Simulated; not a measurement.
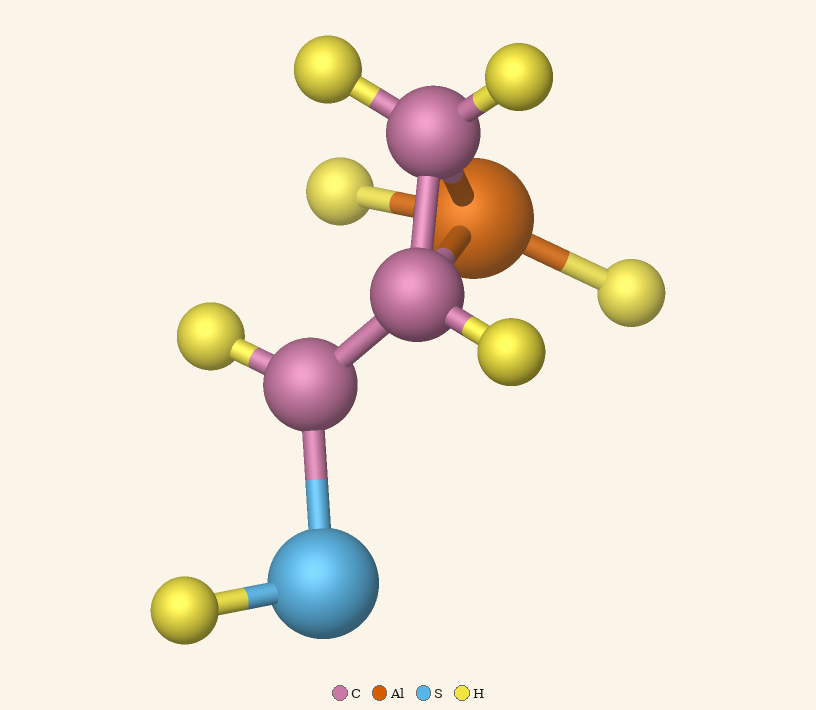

Every bond is drawn as one stick, whatever its order.

What is the molecular formula?

C₃H₇AlS, 12 atoms: 3 carbon, 7 hydrogen, 1 aluminium and 1 sulfur.

What is the point group of this geometry?

C1.

How many bonds of each kind are drawn?

4 C–H, 2 C–C, 2 C–Al, 2 Al–H, 1 C–S, 1 S–H. Sticks follow a distance rule.

The parts below concern this one geometry. Atoms keep their numbers from picture to picture. The computed structure is the end point of a PBE0-D4/def2-TZVP optimisation. No frequency run is at hand to confirm it as a minimum.

### Charges

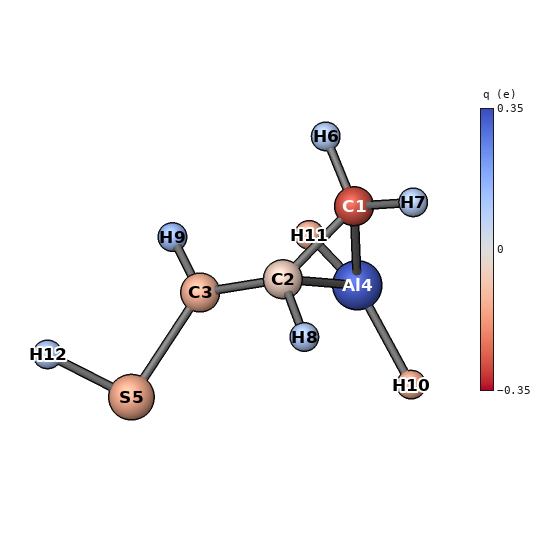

Atoms are coloured by their Mulliken charges. No frequency run is at hand to confirm it as a minimum. Level of theory: RKS PBE-D4/def2-TZVPP.

Give the Mulliken charges atom by atom.

| atom | value (e) |
| --- | --- |
| C1 | −0.28 |
| C2 | −0.05 |
| C3 | −0.12 |
| Al4 | 0.32 |
| S5 | −0.14 |
| H6 | 0.09 |
| H7 | 0.09 |
| H8 | 0.10 |
| H9 | 0.14 |
| H10 | −0.13 |
| H11 | −0.12 |
| H12 | 0.11 |

### Dipole moment

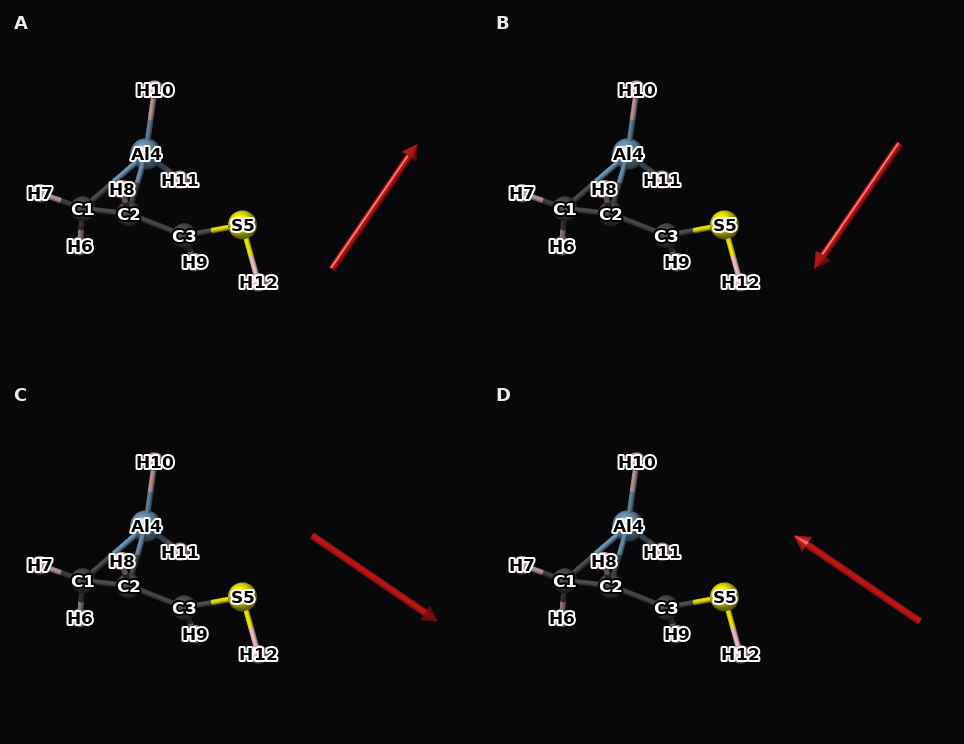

The same molecule four times, each with an arrow. No frequency run is at hand to confirm it as a minimum. Properties computed with RKS r2SCAN-D4/def2-TZVPP.

Which arrow points along the dipole moment, from the negative to the positive end?

B. The dipole moment is 1.94 D; it points from the side of H10 to the side of H6 (the outermost atoms at the two ends).

### Levels of theory compared

No frequency run is at hand to confirm it as a minimum. Program: an electronic-structure code.

Compare HOMO–LUMO gap (eV), HOMO energy (eV) at these levels: B3LYP-D4/def2-TZVPP; PBE-D4/def2-TZVPP; PBE0-D4/def2-TZVPP; r2SCAN-D4/def2-TZVPP; ωB97M-V/def2-TZVPP; ωB97X-V/def2-TZVPP.

```json
{"level": "B3LYP-D4/def2-TZVPP", "HOMO–LUMO gap (eV)": "5.19", "HOMO energy (eV)": "−6.28"}
{"level": "PBE-D4/def2-TZVPP", "HOMO–LUMO gap (eV)": "3.67", "HOMO energy (eV)": "−5.46"}
{"level": "PBE0-D4/def2-TZVPP", "HOMO–LUMO gap (eV)": "5.59", "HOMO energy (eV)": "−6.50"}
{"level": "r2SCAN-D4/def2-TZVPP", "HOMO–LUMO gap (eV)": "4.04", "HOMO energy (eV)": "−5.65"}
{"level": "ωB97M-V/def2-TZVPP", "HOMO–LUMO gap (eV)": "9.49", "HOMO energy (eV)": "−8.54"}
{"level": "ωB97X-V/def2-TZVPP", "HOMO–LUMO gap (eV)": "9.81", "HOMO energy (eV)": "−8.67"}
```

Mulliken values depend strongly on the basis set and can even reverse the polarity of a bond.

Wall time of the runs with 12 atoms in the input: PBE-D4/def2-TZVPP single point, 2.4 s; PBE0-D4/def2-TZVPP single point, 3 s; B3LYP-D4/def2-TZVPP single point, 4.7 s; r2SCAN-D4/def2-TZVPP single point, 4.9 s; wB97X-V/def2-TZVPP single point, 8.5 s; wB97M-V/def2-TZVPP single point, 13 s; PBE0-D4/def2-TZVP relaxation, 53 s. They ran on 4 threads of Arm Neoverse V2. Launch command: `dft run in.yaml --threads 4 --pin off --events-out ev --progress --plain --max-ram 10444MiB`. The times give a sense of scale, and aren't a controlled comparison. The hosts were shared with other jobs. The program was a development build.
